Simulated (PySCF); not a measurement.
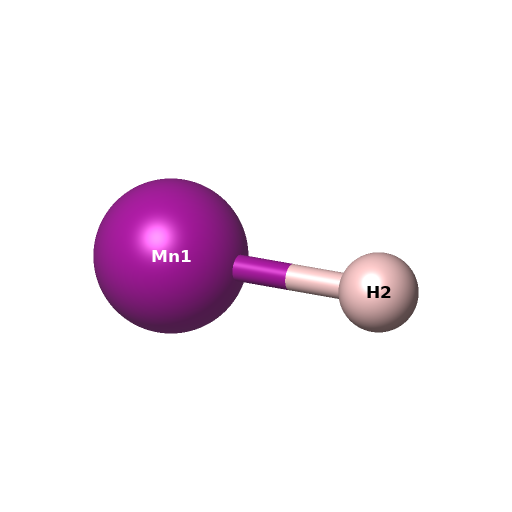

Charge 0, septet. Computed geometry: PBE0-D3(BJ)/def2-SVP optimisation. No frequency run is at hand to confirm it as a minimum. Other spin states may lie lower. Level of theory: UKS PBE0, def2-TZVP-core on Mn, pcH-1 on H, non-relativistic (PySCF 2.14.0).

Give the isotropic hyperfine couplings (Fermi-contact term alone) of Mn1, H2.

| atom | isotope | a_iso (MHz) |
| --- | --- | --- |
| Mn1 | 55Mn | 313.5 |
| H2 | 1H | 25.6 |

The run may have ended in an electronic state that isn't the lowest.

The PySCF run behind this (2 atoms in its input) took 19 s on one thread (processor not recorded).
